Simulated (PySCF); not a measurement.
## Electronic structure of C$_{6}$H$_{13}$AlO in real space

| atom | x (Å) | y (Å) | z (Å) |
| --- | --- | --- | --- |
| C | -1.9775 | -0.7716 | -0.7044 |
| C | -0.5247 | -0.5798 | -1.1527 |
| C | 0.3234 | -0.0505 | -0.0411 |
| O | 0.3320 | 1.3773 | 0.2054 |
| C | -0.1682 | 2.2807 | -0.7478 |
| C | 1.0688 | -0.6707 | 0.8830 |
| C | 1.2142 | -2.1686 | 0.8805 |
| Al | 1.3662 | 1.1267 | 1.7687 |
| H | -2.0184 | -1.4489 | 0.1445 |
| H | -2.5707 | -1.1912 | -1.5138 |
| H | -2.4248 | 0.1727 | -0.4016 |
| H | -0.4896 | 0.0751 | -2.0258 |
| H | -0.1151 | -1.5478 | -1.4484 |
| H | -0.0182 | 3.2770 | -0.3350 |
| H | -1.2361 | 2.1257 | -0.9249 |
| H | 0.3772 | 2.2062 | -1.6930 |
| H | 0.2483 | -2.6549 | 1.0191 |
| H | 1.6324 | -2.5117 | -0.0672 |
| H | 1.8755 | -2.4898 | 1.6804 |
| H | 0.4128 | 1.5356 | 2.9305 |
| H | 2.6833 | 1.9254 | 1.5430 |

Geometry: GFN2-xTB.

Computed with PBE0/pcSseg-1, SCF density, gas phase, non-relativistic in PySCF 2.14.0.

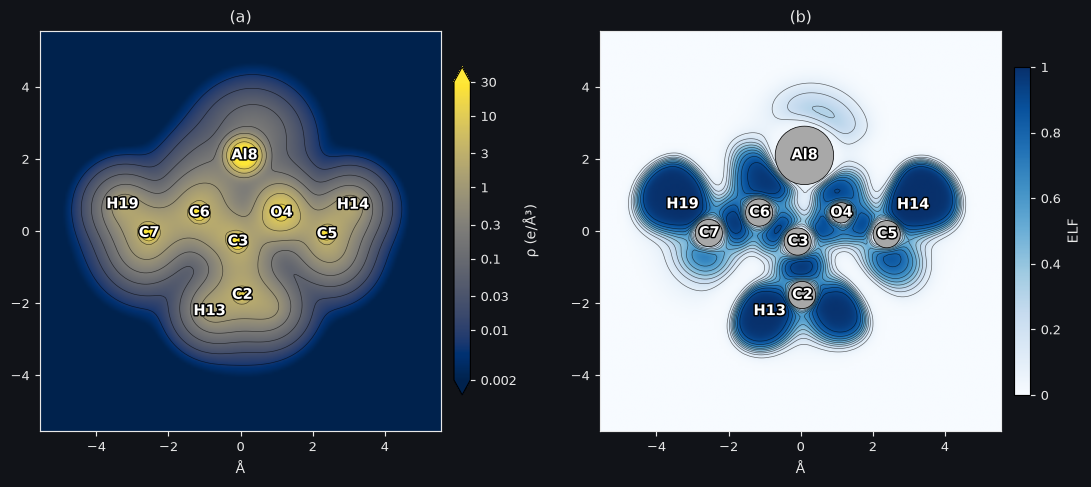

Figure 1. (a) electron density; (b) electron localisation function on the plane of atoms O4, C3 and Al8. Grey discs cover the atomic cores in the ELF map.

Q: Interpret the plot.

A: The plane passes through C, O, Al and H nuclei. C–C (1.34 Å): the density is about 2.3 e/Å³ at the midpoint; the ELF peaks at about 0.90 between the atoms: a multiple bond. C–O (1.41 Å): the density is about 2 e/Å³ at the midpoint, with its minimum of 1.7 e/Å³ about 0.5 Å from C; the ELF peaks at about 0.90 between the atoms: a polar covalent bond. Al–O (1.89 Å): ρ is about 0.5 e/Å³ halfway; the ELF peaks at about 0.90 in the valence shell of O, 0.6 Å from its nucleus, and is about 0.40 at the midpoint. C–Al (2.03 Å): ρ is about 0.59 e/Å³ halfway; the ELF peaks at about 0.90 between the atoms; a shared but strongly polarised pair. C–H (1.09 Å): the density is about 2 e/Å³ at the midpoint; the ELF climbs to about 1 towards the hydrogen, as it does in any bond to H: an ordinary covalent bond to hydrogen.

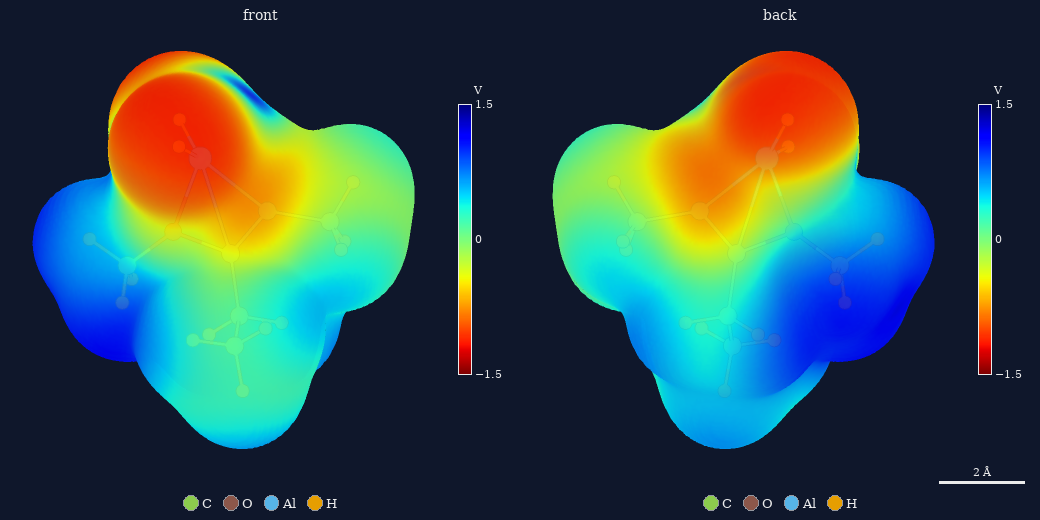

Figure 2. The molecular electrostatic potential painted on the density surface at 0.001 e/bohr³, seen from the front and from behind; red is negative and blue positive.

Q: Where is the surface potential most negative and most positive?

A: The most negative region (about −1.1 V, or −25 kcal/mol for a unit charge) lies over H20 and H21, the most positive (about +1.1 V, or +25 kcal/mol for a unit charge) over C5 and H15.

Timing: the PBE0/pcSseg-1 NMR shielding run behind this (21 atoms in its input) took 2.5 min (wall time) on one thread of Intel Xeon at 2.5 GHz, with a peak memory of 0.96 GiB. The host was shared with other jobs.
